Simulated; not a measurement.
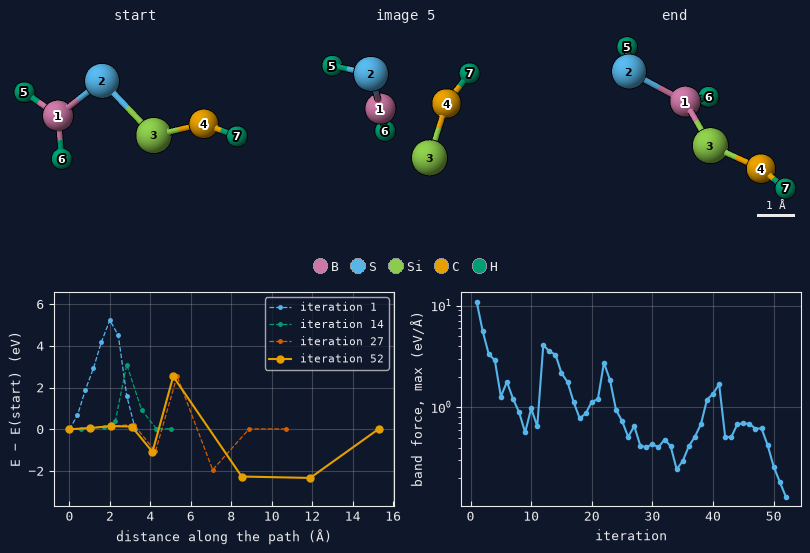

A nudged-elastic-band calculation for CH3BSSi. Images are numbered from 0 (start) to 8 (end). The plot follows the band through its iterations. Style: ball-and-stick. Shown at a tilt.

Method: RKS PBE0-D4/def2-SVP. Settings: 7 movable images; climbing image; force threshold 0.03 eV/Å; iteration limit 52; starting path through a guess of the saddle point.

How did the profile develop, and is the result final?

Answer. The result isn't final. The band hadn't converged when the run stopped after 52 iterations. The largest component of the band force went from 11 to 0.13 eV/Å. The barrier read from it is provisional, though the highest image hardly moved in the last two iterations. The first iteration put the highest image at 5.23 eV. Relative to the start the highest point is image 5 at +2.53 eV and the end lies at +0.02 eV, but the profile dips to −1.09 eV at image 4 on the way, so there may be more than one step; on an unconverged band the side maxima are provisional.

Cost: 16 min on 1 thread of Arm Neoverse V1, on a shared host, peak memory 0.16 GiB.
